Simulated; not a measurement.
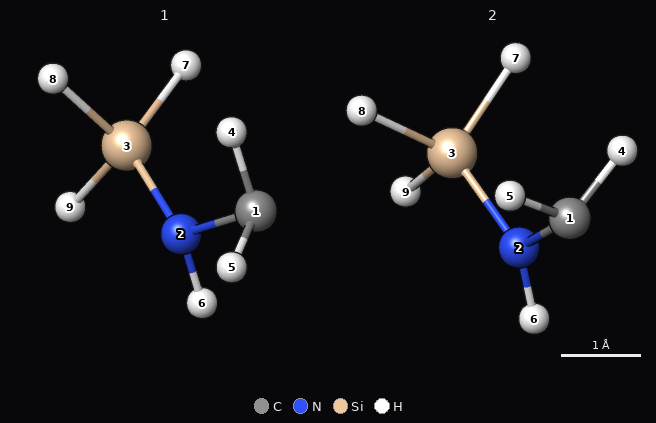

Two geometries of CH₆NSi (charge −1), drawn at one scale. One is the start of a relaxation, the other its converged end. Style: ball-and-stick. Shown from a free direction.

Computed with an electronic-structure code, RKS PBE0-D4/def2-TZVPD. (force threshold 0.005 eV/Å; at most 200 steps)

### Which of the two is the end point?

Structure 2 is the relaxed one. Over 16 accepted moves (17 points after the start) the energy falls by 30.7 kJ/mol. Largest force component: 0.67 eV/Å at the start, 0.003 eV/Å at the end. The line search rejected the trial step at point 16 of the run, counted from 0. The forces were under the threshold at step 11 (counted from 0), but the run went on from there. The atom that moves furthest after the best rigid fit is H5 (1.11 Å). Largest moves by element: H 1.11 Å, N 0.24 Å, C 0.21 Å, Si 0.16 Å. Some distances before and after: Si3–H9 1.490 → 1.526 Å, C1–H5 1.132 → 1.103 Å, C1–N2 1.495 → 1.473 Å, C1–H4 1.123 → 1.104 Å. Bond angles that change, for instance: N2–Si3–H7 125.2° → 114.9°, C1–N2–H6 108.3° → 118.2°, C1–N2–Si3 126.0° → 116.7°.

The PBE0-D4/def2-TZVPD relaxation behind this (9 atoms in its input) took 72 s of wall time on 2 threads of Arm Neoverse V1. Launch command: `dft run in.yaml --threads 2 --pin off --events-out ev --progress --plain --max-ram 4352MiB`. The host was shared, so the time is rough. The program was a development build.
